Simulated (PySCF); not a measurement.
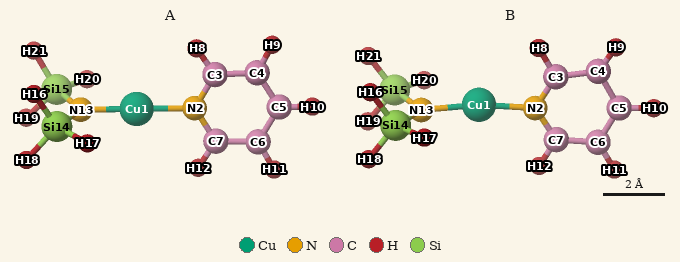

Two geometries of C5H11CuN2Si2, drawn at one scale. One is the start of a relaxation, the other its converged end. The picture is a ball-and-stick view, seen face on.

Theory: PySCF, PBE0-D3(BJ)/def2-SVP geometry optimisation, gas phase. 

Which geometry has the lower energy?

Structure A is the relaxed one. The start comes from GFN2-xTB. Its atoms were then displaced at random by about 0.03 Å. The largest move after the best rigid fit is that of H21, 0.27 Å. Largest moves by element: H 0.27 Å, Cu 0.16 Å, C 0.10 Å, Si 0.07 Å, N 0.03 Å. Among the contacts that change: C4–C5 1.470 → 1.392 Å, C3–H8 1.166 → 1.092 Å, C4–H9 1.024 → 1.091 Å, Cu1–N13 1.907 → 1.842 Å. Among the angles between lasting bonds that change: C3–C4–H9 132.4° → 119.7°, C4–C3–H8 110.9° → 121.1°, C3–C4–C5 109.9° → 118.9°. After 10 geometry steps the energy has fallen by 1.038 eV.

The PBE0-D3(BJ)/def2-SVP geometry optimisation behind this (21 atoms in its input) took 2.6 min on 2 threads of Intel Xeon 6975P-C, with a peak memory of 1.3 GiB. The host was shared, so the time is rough.
